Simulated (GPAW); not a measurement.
# B chain with one C atom in line: one junction, four ways to compute it

The conductance of a B chain with one C atom in line at zero bias, for electrons of each energy, on one geometry (GPAW), by PBE and DZP basis; PBE and SZP basis; PBE and SZ basis; revPBE and DZP basis. SZ, SZP and DZP are atomic-orbital bases of growing size. The atoms stand where they were built, without relaxation. Both spins are treated alike.

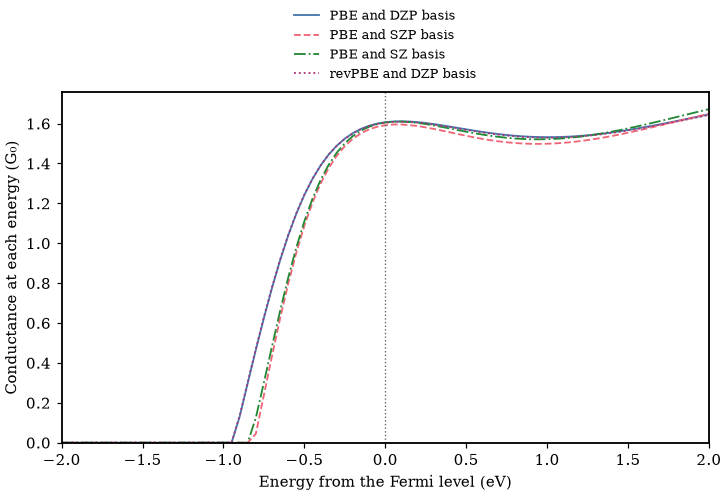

| run | conductance at the Fermi level (G₀ = 2e²/h) |
| --- | --- |
| PBE and DZP basis | 1.61 |
| PBE and SZP basis | 1.59 |
| PBE and SZ basis | 1.61 |
| revPBE and DZP basis | 1.60 |

At the Fermi level the conductances lie within 1 % of each other. The largest difference from the first one anywhere in the window is 0.42 G₀.

Wall times in the study that this comes from, which may hold more runs than are used here (GPAW, transmission, B12C, 13 atoms, k-mesh 1×1×4, transverse mesh 1×1), all on 1 thread of Arm Neoverse N1, shared host:

| level | basis | wall time |
| --- | --- | --- |
| PBE, LCAO | dzp | 49 s |
| PBE, LCAO | szp(dzp) | 41 s |
| PBE, LCAO | sz(dzp) | 25 s |
| revPBE, LCAO | dzp | 49 s |
